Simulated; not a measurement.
Geometry relaxation of GaSi₂ (part 1 of 2)

System: GaSi₂ (P6/mmm, 3 atoms in the cell).
Method: DFT PBE, scalar-relativistic, plane waves, PAW, no spin polarisation.

The structure was made by swapping elements on the sites of another compound; it need not be a known phase. It belongs to a series of runs on one base structure; here: ThCu2 type (P6/mmm, No. 191). Figures and captions count atoms from 1; the log counts them from 0 in places.

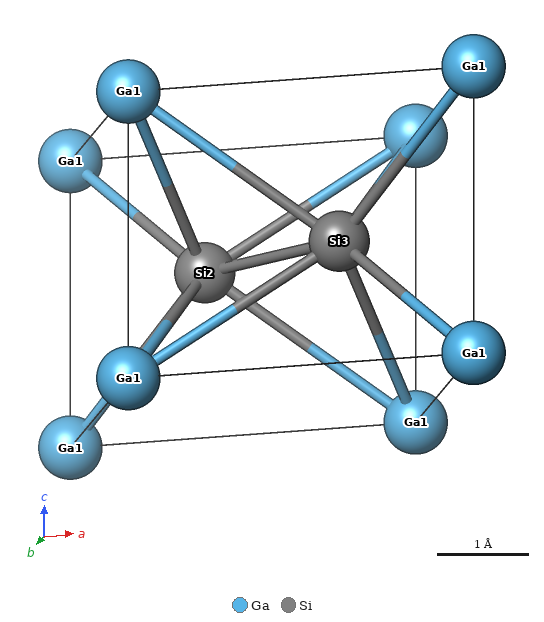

Fig. 1: The starting structure (ball-and-stick view of the cell of the calculation, seen at an oblique angle; atoms are numbered from 1 in the order of the input). Near neighbours in the crystal (not all of them lie inside the picture): Ga has 12 Si at 2.84 Å; Si has 6 Ga at 2.84 Å and 3 Si at 2.35 Å.

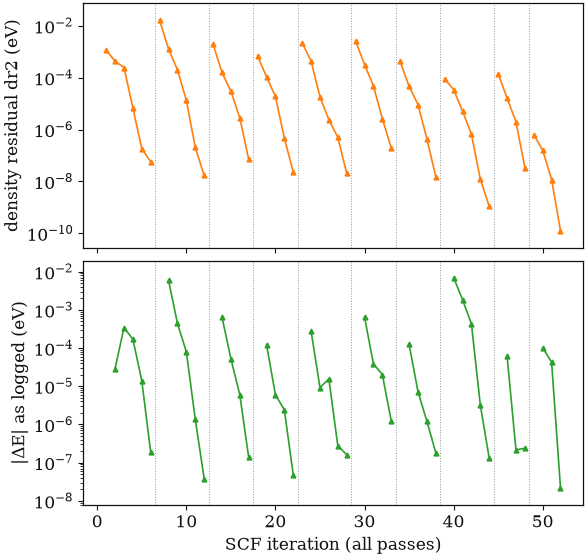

Fig. 2: Convergence of the self-consistent field: density residual dr2 and size of the energy change against the SCF iteration. The dotted lines part the SCF passes of the relaxation: geometry steps, rejected trials and re-solves on a re-selected basis. The 10 passes take 4 to 6 iterations each, 52 in all.

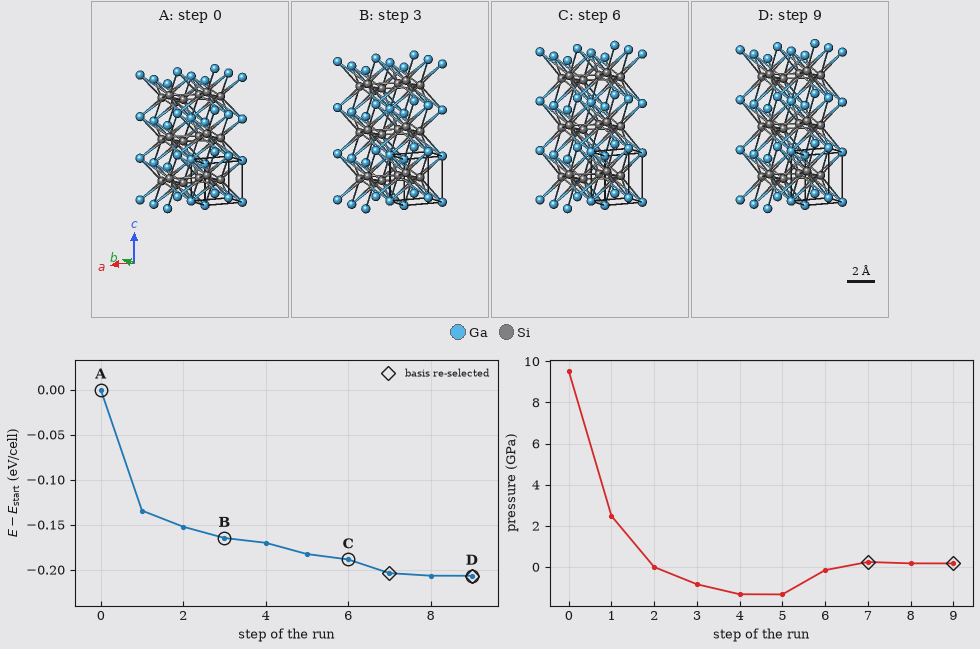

Fig. 3: Frames of the relaxation (ball-and-stick view of the cell of the calculation, repeated 2 × 2 × 3, seen at an oblique angle) above the curves, on which the letters mark them (the first geometry is step 0 here and step 1 in the log).

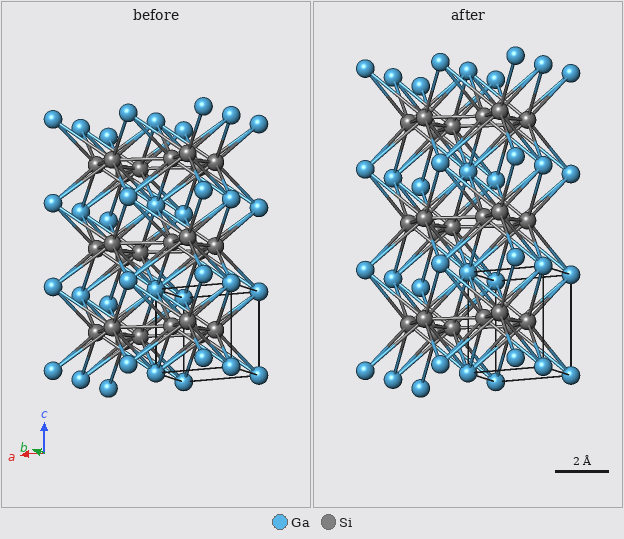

Fig. 4: Before (left) and after (right) the relaxation, at one scale (ball-and-stick view of the cell of the calculation, repeated 2 × 2 × 3, seen at an oblique angle). Over 7 geometry steps the energy falls by 0.207 eV per cell of the calculation. All forces vanish by symmetry, so only the cell relaxes. Pressure: 9.53 GPa at the start and 0.17 GPa at the end. 1 further SCF at an unchanged geometry re-selected the plane-wave basis for the new cell. No atom moves by more than 0.005 Å relative to the cell. Cell: a = b 4.066 → 4.061 Å (−0.1 %), c 3.210 → 3.858 Å (+20.2 %). Volume +19.9 %. Distances before and after: Ga1–Si2 2.844 → 3.036 Å. The space group stays P6/mmm (No. 191). The energy change given includes the shifts at the re-selections in mid-walk, which come without any move. A last SCF at the same geometry on a re-selected plane-wave basis shifts the energy by −0.1 meV per cell of the calculation. (Atoms are counted from 1 in the order of the input.)

These pictures come from the run below.

## The input
```yaml
crystal:
  lattice:
    - [4.0661131693, 0.0, 0.0]
    - [-2.0330565846, 3.5213572993, 0.0]
    - [0.0, 0.0, 3.2100896669]
  atoms:
    - { symbol: Ga, position: [0.0, 0.0, 0.0] }
    - { symbol: Si, position: [0.3333333333, 0.6666666667, 0.5] }
    - { symbol: Si, position: [0.6666666667, 0.3333333333, 0.5] }
basis:
  ecutwfc: 420
kpoints:
  mp_grid: { grid: [6, 6, 6] }
hamiltonian:
  xc: pbe
scf:
  occupations: { method: gaussian, width: 0.1 }
  lower_state_search: "off"
output:
  forces: true
  stress: true
  eigenvalues: true
relax:
  adjacent_minimum: "off"
  f_tol: 0.04
  max_steps: 70
  cell: { stress_tol: 0.4 }
```

Launch command:
```bash
dft run input.yaml --threads 1 --pin off --max-ram 2560MiB --backend cpu --events-out ev --progress --plain --runs-dir out
```

## The program's output
```
Engine: dft, aarch64-unknown-linux-gnu
Pseudopotentials: kind: paw
Pseudopotential: Ga, paw, valence charge 13, recommended cutoff 420 eV (normal), Ga.paw
Pseudopotential: Si, paw, valence charge 4, recommended cutoff 420 eV (normal), Si.paw
Functional definition: PBE
  parameter kappa = 0.804
  parameter beta = 0.06672455060314922
  exchange = pbe_x(kappa = kappa, mu = beta*pi^2/3)
  correlation = pbe_c(beta = beta)
Crystal: 3 atoms, lattice volume = 45.963 Å³
Basis set: ecut = 420 eV, 899 PW (Γ), exchange–correlation on 60×60×48 points (8 copies of the dense FFT grid, shifted against one another)
Bands: 15, of which v1, the nominal top of the filled ones, is band 11 counted from 1 (10 counted from 0)
Symmetry: 24 space group operations
Space group: P6/mmm (ITA 191), of the structure as read, at distance tolerance 3.6e-5 Å
k-points: 28 of 216
Non-local potential: Ga, projectors of the file, l = 0: 2, l = 1: 2, l = 2: 3, l = 3: 1
Non-local potential: Si, projectors of the file, l = 0: 2, l = 1: 2, l = 2: 2
PAW form: soft (Blöchl's): semilocal exchange-correlation on the pseudo side does not see the compensation charge
PAW one-centre angular grid: Ga, 590 points (default); XC on 64 Gauss nodes
PAW one-centre angular grid: Si, 110 points (default); XC on 64 Gauss nodes
Initial density: superposition of atomic densities (neutral atoms: chi_scale 0, normalization atom), corrected by the library's trained network
Initial wavefunctions: pseudopotential atomic-orbital guess
Functional: x = pbe(κ = 0.804, μ = 0.2195149727645171), c = pbe(β = 0.06672455060314922)
SCF iter   1: F=—  HF=-5053.289052 eV  |F-HF|=—  |Δ(HF+E_count)|=         —  Δρ=2.48e-3  dr2=1.15e-3  ethr=1.77e-3  ⟨swp⟩=5.2  Hψ=2334  notcnv=0
preconditioner: auto → none  [metal: Δε(μ)=0.041 eV  Ē_g=13.528 eV  σ=0.100 eV  W_gap=0.23  n_scr=8 (ndim 8)  ℏωp=25.1 eV  f_vac=0.000  D(μ)=1.81/eV (n_scr^D=20)  sad-step TF]
SCF iter   2: F=—  HF=-5053.289081 eV  |F-HF|=—  |Δ(HF+E_count)|=   2.91e-5  Δρ=1.33e-3  dr2=4.31e-4  ethr=5.48e-6  ⟨swp⟩=2.3  Hψ=929  notcnv=0
SCF iter   3: F=—  HF=-5053.289424 eV  |F-HF|=—  |Δ(HF+E_count)|=   3.43e-4  Δρ=7.85e-4  dr2=2.46e-4  ethr=2.05e-6  ⟨swp⟩=2.0  Hψ=704  notcnv=0
SCF iter   4: F=—  HF=-5053.289253 eV  |F-HF|=—  |Δ(HF+E_count)|=   1.71e-4  Δρ=1.26e-4  dr2=6.76e-6  ethr=1.17e-6  ⟨swp⟩=2.0  Hψ=693  notcnv=0
SCF iter   5: F=—  HF=-5053.289239 eV  |F-HF|=—  |Δ(HF+E_count)|=   1.39e-5  Δρ=2.65e-5  dr2=1.81e-7  ethr=3.22e-8  ⟨swp⟩=2.0  Hψ=693  notcnv=0
SCF iter   6: F=-5053.289239 eV  HF=-5053.289239 eV  |F-HF|=5.43e-8  |Δ(HF+E_count)|=   1.87e-7  Δρ=1.38e-5  dr2=5.71e-8  ethr=4.76e-10  ⟨swp⟩=5.6  Hψ=2061  notcnv=0
SCF 1 converged in 6 iterations: F = -5053.289239 eV  dr2 = 5.71e-8
  greatest PAW one-centre occupation: 0.994 electrons in one spin orbital (limit 2), on the Ga atom at site 0 (counted from 0), in its partial waves of l = 2
relax step   1: F+E_penalty+E_count = -5053.28923903 eV  Δ(F+E_penalty+E_count) = +0.000e0 eV  max|allowed force component| = 7.093e-17 eV/Å  Δτ_max = 0.0000 Å  P = +9.530 GPa  Ω = 45.963 Å³  (6 SCF iters, dr2 threshold 1.00e-7 eV, accepted)
Crystal: 3 atoms, lattice volume = 50.153 Å³
Basis set: ecut = 420 eV, 977 PW (Γ), exchange–correlation on 60×60×48 points (8 copies of the dense FFT grid, shifted against one another)
Initial density: handed on by an earlier stage of this run
Initial wavefunctions: those handed on with the density
iter 1 solved again at ethr=7.65e-5 eV; its pass at ethr=3.10e-3 eV (dr2=1.61e-2 eV) is discarded
SCF iter   1: F=—  HF=-5053.430010 eV  |F-HF|=—  |Δ(HF+E_count)|=         —  Δρ=4.56e-3  dr2=1.64e-2  ethr=7.65e-5  ⟨swp⟩=2.0  Hψ=3013  notcnv=0
preconditioner: auto → none  [insulator: Δε(μ)=0.146 eV  Ē_g=13.221 eV  σ=0.100 eV  W_gap=0.58  n_scr=8 (ndim 8)  ℏωp=24.0 eV  f_vac=0.000  D(μ)=0.90/eV (n_scr^D=6)  ε∞_Penn≈4.3]
SCF iter   2: F=—  HF=-5053.424048 eV  |F-HF|=—  |Δ(HF+E_count)|=   5.96e-3  Δρ=1.86e-3  dr2=1.29e-3  ethr=7.65e-5  ⟨swp⟩=2.9  Hψ=730  notcnv=0
SCF iter   3: F=—  HF=-5053.423602 eV  |F-HF|=—  |Δ(HF+E_count)|=   4.46e-4  Δρ=6.35e-4  dr2=2.02e-4  ethr=6.14e-6  ⟨swp⟩=2.1  Hψ=702  notcnv=0
SCF iter   4: F=—  HF=-5053.423522 eV  |F-HF|=—  |Δ(HF+E_count)|=   7.98e-5  Δρ=2.32e-4  dr2=1.35e-5  ethr=9.63e-7  ⟨swp⟩=2.0  Hψ=687  notcnv=0
SCF iter   5: F=—  HF=-5053.423521 eV  |F-HF|=—  |Δ(HF+E_count)|=   1.38e-6  Δρ=2.53e-5  dr2=2.04e-7  ethr=1.43e-9  ⟨swp⟩=5.7  Hψ=2570  notcnv=0
SCF iter   6: F=-5053.423521 eV  HF=-5053.423521 eV  |F-HF|=2.47e-9  |Δ(HF+E_count)|=   3.84e-8  Δρ=8.72e-6  dr2=1.69e-8  ethr=9.74e-10  ⟨swp⟩=4.4  Hψ=1453  notcnv=0
SCF 2 converged in 6 iterations: F = -5053.423521 eV  dr2 = 1.69e-8
  greatest PAW one-centre occupation: 0.995 electrons in one spin orbital (limit 2), on the Ga atom at site 0 (counted from 0), in its partial waves of l = 2
relax step   2: F+E_penalty+E_count = -5053.42352084 eV  Δ(F+E_penalty+E_count) = -1.343e-1 eV  max|allowed force component| = 3.701e-17 eV/Å  Δτ_max = 0.0000 Å  P = +2.479 GPa  Ω = 50.153 Å³  energy of the carried Pulay correction = -1.061e-3 eV  (6 SCF iters, dr2 threshold 3.00e-7 eV, accepted)
Crystal: 3 atoms, lattice volume = 52.205 Å³
Basis set: ecut = 420 eV, 1013 PW (Γ), exchange–correlation on 60×60×48 points (8 copies of the dense FFT grid, shifted against one another)
iter 1 solved again at ethr=9.07e-6 eV; its pass at ethr=3.10e-3 eV (dr2=1.91e-3 eV) is discarded
SCF iter   1: F=—  HF=-5053.442105 eV  |F-HF|=—  |Δ(HF+E_count)|=         —  Δρ=1.49e-3  dr2=1.97e-3  ethr=9.07e-6  ⟨swp⟩=2.2  Hψ=3177  notcnv=0
preconditioner: auto → none  [metal: Δε(μ)=0.082 eV  Ē_g=13.009 eV  σ=0.100 eV  W_gap=0.43  n_scr=8 (ndim 8)  ℏωp=23.6 eV  f_vac=0.000  D(μ)=1.27/eV (n_scr^D=8)]
SCF iter   2: F=—  HF=-5053.441451 eV  |F-HF|=—  |Δ(HF+E_count)|=   6.54e-4  Δρ=6.49e-4  dr2=1.59e-4  ethr=9.07e-6  ⟨swp⟩=2.1  Hψ=697  notcnv=0
SCF iter   3: F=—  HF=-5053.441398 eV  |F-HF|=—  |Δ(HF+E_count)|=   5.27e-5  Δρ=2.48e-4  dr2=3.00e-5  ethr=7.56e-7  ⟨swp⟩=2.0  Hψ=701  notcnv=0
SCF iter   4: F=—  HF=-5053.441392 eV  |F-HF|=—  |Δ(HF+E_count)|=   6.01e-6  Δρ=1.03e-4  dr2=2.82e-6  ethr=1.43e-7  ⟨swp⟩=2.3  Hψ=679  notcnv=0
SCF iter   5: F=-5053.441392 eV  HF=-5053.441392 eV  |F-HF|=4.34e-8  |Δ(HF+E_count)|=   1.37e-7  Δρ=1.66e-5  dr2=7.05e-8  ethr=1.43e-9  ⟨swp⟩=4.8  Hψ=2306  notcnv=0
SCF 3 converged in 5 iterations: F = -5053.441392 eV  dr2 = 7.05e-8
relax step   3: F+E_penalty+E_count = -5053.44139216 eV  Δ(F+E_penalty+E_count) = -1.787e-2 eV  max|allowed force component| = 1.172e-16 eV/Å  Δτ_max = 0.0000 Å  P = -0.003 GPa  Ω = 52.205 Å³  energy of the carried Pulay correction = -1.553e-3 eV  (5 SCF iters, dr2 threshold 3.00e-7 eV, accepted)
Crystal: 3 atoms, lattice volume = 53.404 Å³
Basis set: ecut = 420 eV, 1025 PW (Γ), exchange–correlation on 60×60×48 points (8 copies of the dense FFT grid, shifted against one another)
iter 1 solved again at ethr=3.33e-6 eV; its pass at ethr=3.10e-3 eV (dr2=7.00e-4 eV) is discarded
SCF iter   1: F=—  HF=-5053.454033 eV  |F-HF|=—  |Δ(HF+E_count)|=         —  Δρ=1.13e-3  dr2=6.83e-4  ethr=3.33e-6  ⟨swp⟩=2.0  Hψ=3239  notcnv=0
preconditioner: auto → none  [insulator: Δε(μ)=0.124 eV  Ē_g=12.917 eV  σ=0.100 eV  W_gap=0.58  n_scr=8 (ndim 8)  ℏωp=23.3 eV  f_vac=0.000  D(μ)=0.89/eV (n_scr^D=0)  ε∞_Penn≈4.2]
SCF iter   2: F=—  HF=-5053.453909 eV  |F-HF|=—  |Δ(HF+E_count)|=   1.24e-4  Δρ=5.92e-4  dr2=1.08e-4  ethr=3.25e-6  ⟨swp⟩=2.0  Hψ=688  notcnv=0
SCF iter   3: F=—  HF=-5053.453903 eV  |F-HF|=—  |Δ(HF+E_count)|=   6.00e-6  Δρ=1.97e-4  dr2=1.89e-5  ethr=5.13e-7  ⟨swp⟩=2.5  Hψ=644  notcnv=0
SCF iter   4: F=—  HF=-5053.453901 eV  |F-HF|=—  |Δ(HF+E_count)|=   2.41e-6  Δρ=4.10e-5  dr2=4.71e-7  ethr=9.00e-8  ⟨swp⟩=2.1  Hψ=689  notcnv=0
SCF iter   5: F=-5053.453901 eV  HF=-5053.453901 eV  |F-HF|=3.49e-9  |Δ(HF+E_count)|=   4.82e-8  Δρ=8.03e-6  dr2=2.26e-8  ethr=1.43e-9  ⟨swp⟩=6.6  Hψ=2149  notcnv=0
SCF 4 converged in 5 iterations: F = -5053.453901 eV  dr2 = 2.26e-8
relax step   4: F+E_penalty+E_count = -5053.45390077 eV  Δ(F+E_penalty+E_count) = -1.251e-2 eV  max|allowed force component| = 1.727e-16 eV/Å  Δτ_max = 0.0000 Å  P = -0.840 GPa  Ω = 53.404 Å³  energy of the carried Pulay correction = -1.838e-3 eV  (5 SCF iters, dr2 threshold 3.00e-7 eV, accepted)
Crystal: 3 atoms, lattice volume = 54.799 Å³
Basis set: ecut = 420 eV, 1045 PW (Γ), exchange–correlation on 60×60×48 points (8 copies of the dense FFT grid, shifted against one another)
iter 1 solved again at ethr=1.05e-5 eV; its pass at ethr=3.10e-3 eV (dr2=2.21e-3 eV) is discarded
SCF iter   1: F=—  HF=-5053.459505 eV  |F-HF|=—  |Δ(HF+E_count)|=         —  Δρ=2.25e-3  dr2=2.21e-3  ethr=1.05e-5  ⟨swp⟩=1.9  Hψ=3261  notcnv=0
preconditioner: auto → none  [insulator: Δε(μ)=0.135 eV  Ē_g=12.824 eV  σ=0.100 eV  W_gap=0.65  n_scr=8 (ndim 8)  ℏωp=23.0 eV  f_vac=0.000  D(μ)=1.52/eV (n_scr^D=8)  ε∞_Penn≈4.2]
SCF iter   2: F=—  HF=-5053.459226 eV  |F-HF|=—  |Δ(HF+E_count)|=   2.79e-4  Δρ=1.10e-3  dr2=4.40e-4  ethr=1.05e-5  ⟨swp⟩=1.0  Hψ=420  notcnv=0
SCF iter   3: F=—  HF=-5053.459235 eV  |F-HF|=—  |Δ(HF+E_count)|=   9.25e-6  Δρ=2.06e-4  dr2=1.83e-5  ethr=2.09e-6  ⟨swp⟩=2.6  Hψ=671  notcnv=0
SCF iter   4: F=—  HF=-5053.459219 eV  |F-HF|=—  |Δ(HF+E_count)|=   1.56e-5  Δρ=7.52e-5  dr2=2.40e-6  ethr=8.69e-8  ⟨swp⟩=2.8  Hψ=840  notcnv=0
SCF iter   5: F=—  HF=-5053.459220 eV  |F-HF|=—  |Δ(HF+E_count)|=   2.79e-7  Δρ=1.98e-5  dr2=5.01e-7  ethr=1.14e-8  ⟨swp⟩=2.9  Hψ=720  notcnv=0
SCF iter   6: F=-5053.459220 eV  HF=-5053.459220 eV  |F-HF|=1.03e-8  |Δ(HF+E_count)|=   1.61e-7  Δρ=5.52e-6  dr2=2.06e-8  ethr=1.43e-9  ⟨swp⟩=6.5  Hψ=2152  notcnv=0
SCF 5 converged in 6 iterations: F = -5053.459220 eV  dr2 = 2.06e-8
relax step   5: F+E_penalty+E_count = -5053.45921954 eV  Δ(F+E_penalty+E_count) = -5.319e-3 eV  max|allowed force component| = 1.234e-16 eV/Å  Δτ_max = 0.0000 Å  P = -1.326 GPa  Ω = 54.799 Å³  energy of the carried Pulay correction = -2.172e-3 eV  (6 SCF iters, dr2 threshold 3.00e-7 eV, accepted)
Crystal: 3 atoms, lattice volume = 55.858 Å³
Basis set: ecut = 420 eV, 1117 PW (Γ), exchange–correlation on 60×60×48 points (8 copies of the dense FFT grid, shifted against one another)
iter 1 solved again at ethr=1.22e-5 eV; its pass at ethr=3.10e-3 eV (dr2=2.57e-3 eV) is discarded
```

Run time: the PBE cell relaxation behind this (3 atoms in its input) took 15 s of wall time on one thread of Arm Neoverse V1, with a peak memory of 0.32 GiB. The host was shared with other jobs. The program was a development build.
